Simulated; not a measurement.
EuZn: single-point calculation

System: EuZn (Pm-3m, 2 atoms in the cell).
Method: DFT PBE+U, scalar-relativistic, plane waves, PAW, Ueff = 6 eV on Eu f, spin-polarised.

Figures and captions count atoms from 1; the log counts them from 0 in places.

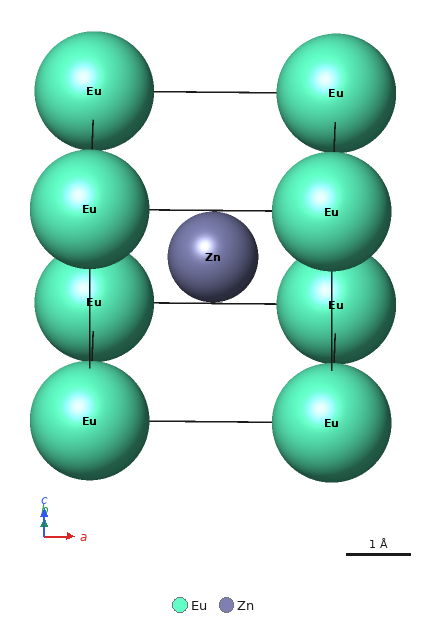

The input geometry (spheres-only view of the cell of the calculation, seen at an oblique angle). An atom can appear more than once, as a periodic image.

Input file:
```yaml
crystal:
  lattice:
    - [3.8206491774, 0.0, 0.0]
    - [0.0, 3.8206491774, 0.0]
    - [0.0, 0.0, 3.8206491774]
  atoms:
    - { symbol: Eu, position: [0.0, 0.0, 0.0], spin: 7.0 }
    - { symbol: Zn, position: [0.5, 0.5, 0.5] }
basis:
  ecutwfc: 420
  ecutrho_ratio: 4
kpoints:
  mp_grid: { grid: [8, 8, 8] }
hamiltonian:
  xc: pbe
  hubbard: { sites: [{ species: Eu, l: f, u_eff: 6.0 }] }
scf:
  occupations: { method: gaussian, width: 0.05 }
  lower_state_search: "off"
output:
  forces: true
  stress: true
  eigenvalues: true
  populations: true
  hubbard: { sites: [{ species: Eu, l: f }] }
magnetization:
  spin_polarized: true
checkpoint:
  read: start.run
  write: ck
  compress: false
  write_wavefunctions: false
  write_every: 100000
```

Machine: 2 threads of Arm Neoverse V2, 24 GiB of memory available, shared host.

Command:
```bash
dft run input.yaml --threads 2 --pin off --max-ram 2662MiB --backend cpu --events-out ev --progress --plain --runs-dir out
```

Output:
```
Eu: projections on atomic orbitals take those of the free atom [Kr 4d10] 4f7 5s2 5p6 5d0 6s2, of charge +0.00 (hamiltonian.pseudopotentials.projection_atoms); the dataset's partial waves leave at most 1.0e-3 of an orbital's norm unspanned inside its sphere
Zn: projections on atomic orbitals take those of the free atom [Ar] 3d10 4s2, of charge +0.00 (hamiltonian.pseudopotentials.projection_atoms); the dataset's partial waves leave at most 6.8e-7 of an orbital's norm unspanned inside its sphere
Engine: dft, aarch64-unknown-linux-gnu
Pseudopotentials: kind: paw
Pseudopotential: Eu, paw, valence charge 17, recommended cutoff 420 eV (normal), Eu.paw
Pseudopotential: Zn, paw, valence charge 12, recommended cutoff 420 eV (normal), Zn.paw
Functional definition: PBE
  parameter kappa = 0.804
  parameter beta = 0.06672455060314922
  exchange = pbe_x(kappa = kappa, mu = beta*pi^2/3)
  correlation = pbe_c(beta = beta)
Crystal: 2 atoms, lattice volume = 55.771 Å³
Basis set: ecut = 420 eV, 1045 PW (Γ), exchange–correlation on 54×54×54 points (8 copies of the dense FFT grid, shifted against one another)
Bands: 22, of which v1, the nominal top of the filled ones, is band 15 counted from 1 (14 counted from 0)
Symmetry: 48 space group operations
Space group: Pm-3m (ITA 221), of the structure as read, at distance tolerance 3.8e-5 Å
Magnetic group: BNS 221.92 (UNI 1594), of the structure as read, at distance tolerance 3.8e-5 Å
k-points: 35 of 512
Non-local potential: Eu, projectors of the file, l = 0: 3, l = 1: 2, l = 2: 2, l = 3: 3
Non-local potential: Zn, projectors of the file, l = 0: 2, l = 1: 2, l = 2: 3, l = 3: 1
PAW form: soft (Blöchl's): semilocal exchange-correlation on the pseudo side does not see the compensation charge
PAW one-centre angular grid: Eu, 590 points (default); XC on 64 Gauss nodes
PAW one-centre angular grid: Zn, 590 points (default); XC on 64 Gauss nodes
Initial density: read from a saved state, or passed on in memory by an earlier SCF of this step, an earlier step, the calling program or the single point that the run made first
Starting moments: Σ|m| = 7 μB on 1 of 2 sites; this step starts from the density that it was given
Initial wavefunctions: pseudopotential atomic-orbital guess
Functional: x = pbe(κ = 0.804, μ = 0.2195149727645171), c = pbe(β = 0.06672455060314922)
iter 1 solved again at ethr=1.71e-6 eV; its pass at ethr=3.10e-3 eV (dr2=4.95e-4 eV) is discarded
SCF iter   1: F=—  HF=-12085.815018 eV  |F-HF|=—  |Δ(HF+E_count)|=         —  Δρ=8.70e-4 (↑8.70e-4 ↓6.73e-4)  dr2=5.02e-4  dr2_m=2.09e-4  M=7.227 μB ∫|m|=7.230 μB  β_m=0.30  ethr=1.71e-6  ⟨swp⟩=2.5  Hψ=10544  notcnv=0
preconditioner: auto → Kerker (q_TF=auto, 2.447 Å⁻¹)  [metal: Δε(μ)=0.054 eV  Ē_g=12.552 eV  σ=0.050 eV  W_gap=0.50  n_scr=18 (ndim 8)  ℏωp=25.8 eV  f_vac=0.000  D(μ)=1.10/eV (n_scr^D=6)]
spin=Collinear: Kerker preconditioning applied to the charge; magnetization (m = ρ↑ − ρ↓) channel mixes plain (no charge-response kernel on spin).
SCF iter   2: F=—  HF=-12085.815483 eV  |F-HF|=—  |Δ(HF+E_count)|=   4.65e-4  Δρ=6.84e-4 (↑6.84e-4 ↓5.33e-4)  dr2=3.43e-4  dr2_m=1.23e-4  M=7.225 μB ∫|m|=7.227 μB  β_m=0.60  ethr=1.71e-6  ⟨swp⟩=1.8  Hψ=1688  notcnv=0
SCF iter   3: F=—  HF=-12085.816193 eV  |F-HF|=—  |Δ(HF+E_count)|=   7.10e-4  Δρ=1.21e-4 (↑8.78e-5 ↓1.21e-4)  dr2=2.68e-5  dr2_m=1.58e-6  M=7.217 μB ∫|m|=7.219 μB  β_m=0.58  ethr=1.18e-6  ⟨swp⟩=2.0  Hψ=2850  notcnv=0
SCF iter   4: F=—  HF=-12085.816195 eV  |F-HF|=—  |Δ(HF+E_count)|=   1.45e-6  Δρ=6.44e-5 (↑6.12e-5 ↓6.44e-5)  dr2=3.09e-6  dr2_m=1.24e-6  M=7.215 μB ∫|m|=7.218 μB  β_m=0.76  ethr=9.25e-8  ⟨swp⟩=2.1  Hψ=2499  notcnv=0
SCF iter   5: F=—  HF=-12085.816200 eV  |F-HF|=—  |Δ(HF+E_count)|=   4.93e-6  Δρ=2.15e-5 (↑1.72e-5 ↓2.15e-5)  dr2=3.63e-7  dr2_m=6.05e-8  M=7.215 μB ∫|m|=7.218 μB  β_m=0.73  ethr=1.07e-8  ⟨swp⟩=2.1  Hψ=2422  notcnv=0
SCF iter   6: F=—  HF=-12085.816200 eV  |F-HF|=—  |Δ(HF+E_count)|=   3.36e-7  Δρ=1.24e-5 (↑1.24e-5 ↓9.51e-6)  dr2=1.14e-7  dr2_m=2.26e-8  M=7.215 μB ∫|m|=7.218 μB  β_m=0.59  ethr=3.45e-10  ⟨swp⟩=6.8  Hψ=7417  notcnv=0
SCF iter   7: F=-12085.816200 eV  HF=-12085.816200 eV  |F-HF|=2.14e-8  |Δ(HF+E_count)|=   1.48e-8  Δρ=3.58e-6 (↑3.00e-6 ↓3.58e-6)  dr2=8.00e-9  dr2_m=3.08e-9  M=7.215 μB ∫|m|=7.218 μB  ethr=3.45e-10  ⟨swp⟩=5.4  Hψ=6113  notcnv=0
SCF 1 converged in 7 iterations: F = -12085.816200 eV  dr2 = 8.00e-9
  greatest PAW one-centre occupation: 1.001 electrons in one spin orbital (limit 2), on the Eu atom at site 0 (counted from 0), in its partial waves of l = 0
```

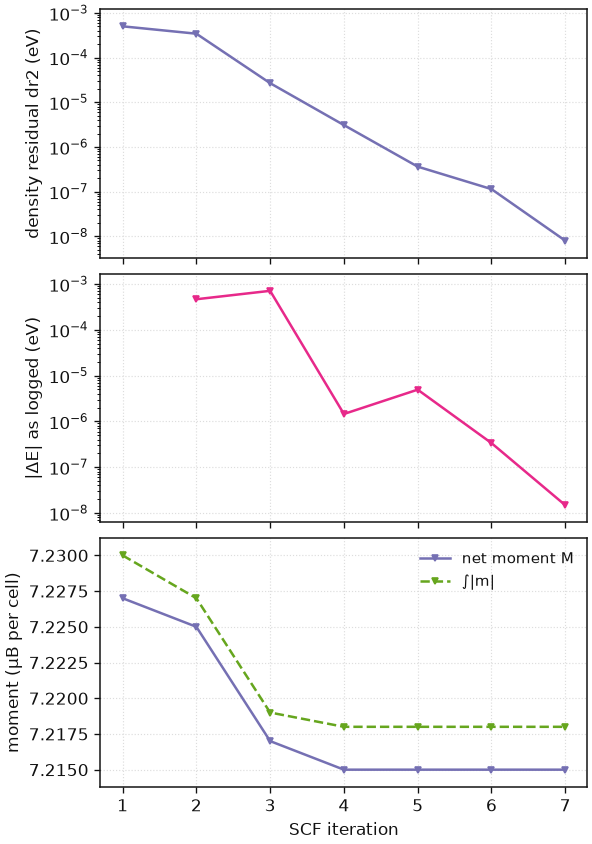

Convergence of the self-consistent field: density residual dr2, size of the energy change and magnetic moment against the SCF iteration. The residual falls at every step. The net moment stays at 7.2 μB per cell.

```
SCF converged after 7 iterations
Magnetization: 7.2150 μB (18.1075 up, 10.8925 down)
Absolute magnetization: 7.2187 μB (∫|ρ↑−ρ↓|, with the PAW one-centre terms)
Spin contamination: 0.0085 ħ² per cell (⟨S²⟩ above its minimum at these occupations)
Per-site moments (μB) at R_I (Å): [(6.958011064652632, 1.3648714392128138), (0.033935121601291154, 1.3648714392128138)]
Free energy (F): -12085.816200 eV
Harris-Foulkes:  -12085.816200 eV  (|F-HF|=2.14e-8)
Internal energy: -12085.815028 eV  (E = F + TS)
E sigma→0 (E₀):  -12085.815614 eV
Entropy (-TS):   -0.001172 eV (-0.586 meV/atom)
Fermi energy:    9.576922 eV
--- Per-component energies (eV) ---
  E_band       = -6.416842
  E_kinetic    = 480.275449
  E_local      = -3705.945836  (includes V_loc(G=0)·N_el)
  E_nonlocal   = 1089.629648
  E_hartree    = 1510.714982
  E_xc         = -313.283108
  E_vxc        = -253.164341  (∫ρ·V_xc dr)
  E_hubbard    = 0.110197  (on-site DFT+U / exact-exchange correction)
  E_vhub       = -20.707600  (the Hubbard potential's part of the band-sum identity)
  E_paw        = -8215.602200  (= ΣΔE_a)
  E_vpaw       = -617.931699  (= ΣTr[D̂ρ^β])
  E_aug_tail   = -0.000350  (compensation charges beyond the density's cutoff)
  E_ewald      = -2931.713810
  E_smearing   = -0.001172  (= −TS)
  E_closure    = -0.000000  (closes the sum)
  Σ components = -12085.816200   (vs F -12085.816200, Δ=0.00e0)
--- Forces (eV/Å), atoms counted from 1 ---
  atom   1  Eu     0.00000000     0.00000000    -0.00000000
  atom   2  Zn     0.00000000     0.00000000     0.00000000
  max |Σ_I F_I| component: 1.71e-29 eV/Å
--- Stress (GPa, compression-positive) ---
       -0.191028       0.000000       0.000000
        0.000000      -0.191028       0.000000
        0.000000       0.000000      -0.191028
  P = ⅓ Tr σ = -0.1910 GPa (-1.910 kbar)
--- Band table (eV; the first three rows and the last of 70) ---
  k-point 0 ↑: bands = ["-31.1554", "-9.8891", "-9.8891", "-9.8891", "2.5401", "2.5401", "2.6568", "2.6568", "2.6568", "3.2809", "7.2109", "7.2109", "7.2109", "7.2324", "7.2324", "7.2324", "7.3313", "10.0795", "10.0795", "14.0060", "14.0060", "14.0060"]
  k-point 1 ↑: bands = ["-31.1533", "-9.9389", "-9.8848", "-9.8848", "2.5433", "2.5581", "2.6535", "2.6535", "2.6574", "3.4864", "7.1877", "7.2217", "7.2240", "7.2240", "7.2425", "7.2425", "7.3294", "9.9610", "10.1507", "13.0976", "13.0976", "13.4135"]
  k-point 2 ↑: bands = ["-31.1480", "-10.0566", "-9.8743", "-9.8743", "2.5511", "2.5998", "2.6456", "2.6456", "2.6588", "4.0709", "7.1373", "7.1962", "7.2409", "7.2409", "7.2829", "7.2829", "7.3250", "9.1761", "10.3342", "12.1879", "12.1879", "13.4655"]
  k-point 34 ↓: bands = ["-27.9559", "-7.8034", "-7.8034", "-7.8034", "2.6223", "2.6223", "2.6223", "2.7431", "2.7431", "8.4195", "8.6335", "8.6335", "8.6335", "15.5278", "15.5278", "15.5278", "17.5054", "17.5054", "18.0126", "18.0126", "18.0126", "18.0354"]
Occupation matrices written to [file]
--- Löwdin populations: 2 sites ---
  site symbol       q [e]    m [muB]
     0     Eu     17.7400     7.2228
     1     Zn     11.0397    -0.0136
  spilling = 0.007597 (of n_electrons = 29.000000)
--- Occupation matrices: 1 shell (run DFT+U table (all-electron-ortho-atomic); ε = 8.75e-3) ---
  Eu0 f_4F: site group Oh (m-3m)
  Eu0 f_4F up     Tr n = 6.9696  λ = 0.993 0.996 0.996 0.996 0.997 0.997 0.997  [7× z3 0.14 (T1u 0.43) T1u(0.43)]
  Eu0 f_4F dn     Tr n = 0.0064  λ = 0.001 0.001 0.001 0.001 0.001 0.001 0.001  [7× z3 0.14 (T1u 0.43) T1u(0.43)]
  Tr n, λ and their labels are of the run-group-symmetrised matrices; stabiliser: 48 of 96 elements of G0×{1,Θ} (closed), max defect 3.7e-15 at τ = 1.9e-3
```

File populations.tsv:
```
# site	symbol	l	j	q_up	q_dn
# orbitals = lowdin
# n_electrons = 29.000000
# spilling = 0.007597
# projection_atom_Eu: [Kr 4d10] 4f7 5s2 5p6 5d0 6s2
# projection_atom_Zn: [Ar] 3d10 4s2
0	Eu	0_5S	-	0.973424	0.975187
0	Eu	0_6S	-	0.439238	0.401092
0	Eu	1_5P	-	2.988227	2.979386
0	Eu	2_5D	-	1.107589	0.895019
0	Eu	3_4F	-	6.972932	0.007884
1	Zn	0_4S	-	0.533632	0.547641
1	Zn	2_3D	-	4.979428	4.979012
```

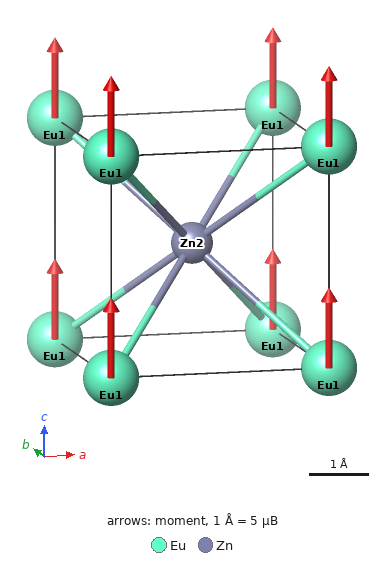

Magnetic moments of the sites as red arrows (ball-and-stick view of the cell of the calculation, seen slightly off an axis; atoms are numbered from 1 in the order of the input); small moments hardly show. The run is collinear, so the axis drawn is arbitrary. Site moments: Eu1 (6.96 μB). They are counted near the atoms and needn't add up to the moment of the cell.

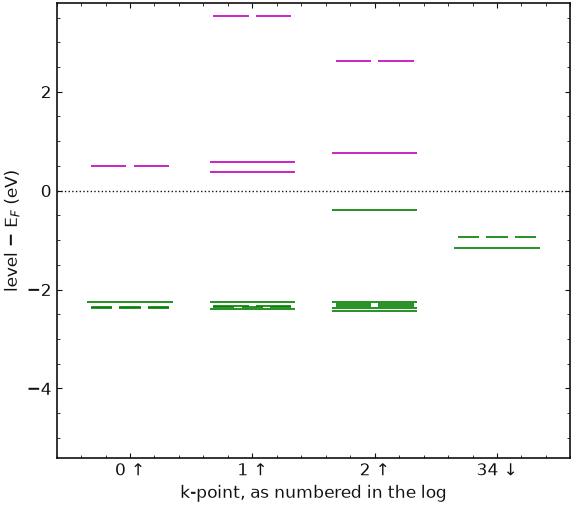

Kohn–Sham levels near the Fermi level (dotted) at the few k-points that the log prints; levels within 0.02 eV of each other stand side by side. The system is metallic on the full mesh.

Summary:

| quantity | value |
| --- | --- |
| outcome | converged |
| space group (tolerance 0.01 Å) | Pm-3m (221) |
| electrons treated | 29 |
| free energy | −12085.8162 eV |
| Fermi energy | 9.577 eV |
| gap on the k-point mesh | none (metallic) |
| net moment of the cell | 7.22 μB |
| integrated absolute moment | 7.22 μB |
| pressure | −0.19 GPa |
| largest force (length of the vector) | under 0.001 eV/Å |
| wall time | 3.7 s (CPU time 7 s) |
| peak memory | 0.42 GiB |

Remarks:

DFT+U on an f shell has many self-consistent states, and spin–orbit coupling is left out here.
